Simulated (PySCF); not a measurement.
C3H6S2, SMILES `C=CSSC`.

Computed with PySCF, CAM-B3LYP/6-31G*, geometry: GFN2-xTB. No frequency check shows the geometry to be a minimum. GFN2-xTB bond lengths at metals and heavier atoms can be off by up to 0.1 Å and shapes distorted, which carries into these values. Without diffuse functions Rydberg states are missing, so the states' numbers hold for this basis only.

Cartesian coordinates (Å):

```
C1       2.7657    0.5553    0.0089
C2       1.5326    0.3273    0.4196
S3       0.4091   -0.7343   -0.4445
S4      -1.3448   -0.3557    0.5146
C5      -2.0113    1.0344   -0.4624
H6       3.1541    0.1096   -0.8902
H7       3.4291    1.1921    0.5679
H8       1.1128    0.7543    1.3172
H9      -2.9734    1.2777   -0.0251
H10     -1.3393    1.8845   -0.3931
H11     -2.1338    0.7214   -1.4942
```

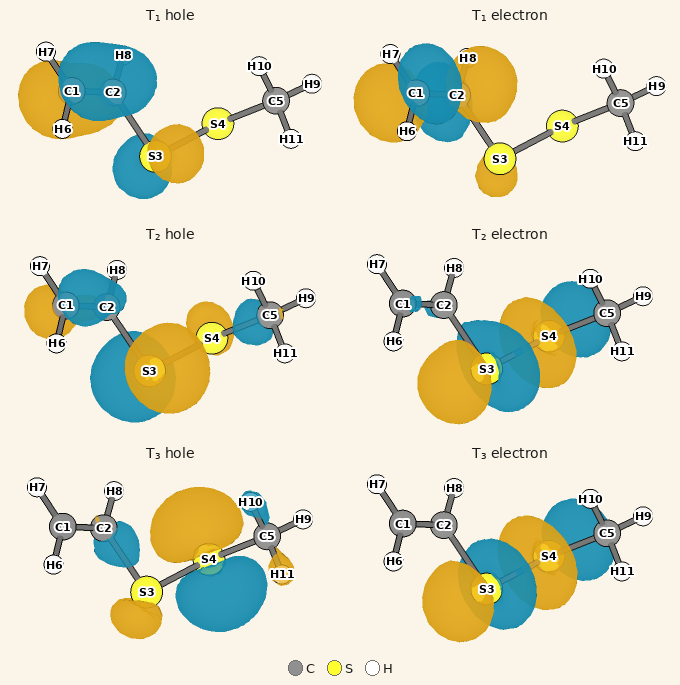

Leading natural transition orbitals (full linear response triplet states).

Describe these excited states.

Answer. By state:
- T₁: 3.69 eV (336 nm), spin-forbidden from the singlet ground state; the leading pair carries 98 %; hole on C1 (40 %), C2 (30 %) and S3 (20 %), electron on C1 (37 %), C2 (36 %) and S3 (11 %); their centroids lie 0.2 Å apart.
- T₂: 4.12 eV (301 nm), spin-forbidden from the singlet ground state; the leading pair carries 96 %; hole on S3 (60 %), C1 (14 %) and S4 (10 %), electron on S3 (43 %), S4 (39 %) and C2 (6 %); their centroids lie 0.8 Å apart.
- T₃: 4.27 eV (291 nm), spin-forbidden from the singlet ground state; the leading pair carries 100 %; hole on S4 (74 %) and S3 (12 %), electron on S4 (47 %) and S3 (41 %); their centroids lie 0.6 Å apart.

Cost of the run: 7.3 min on 1 thread of Arm Neoverse V2 (shared host), peak memory 0.65 GiB.
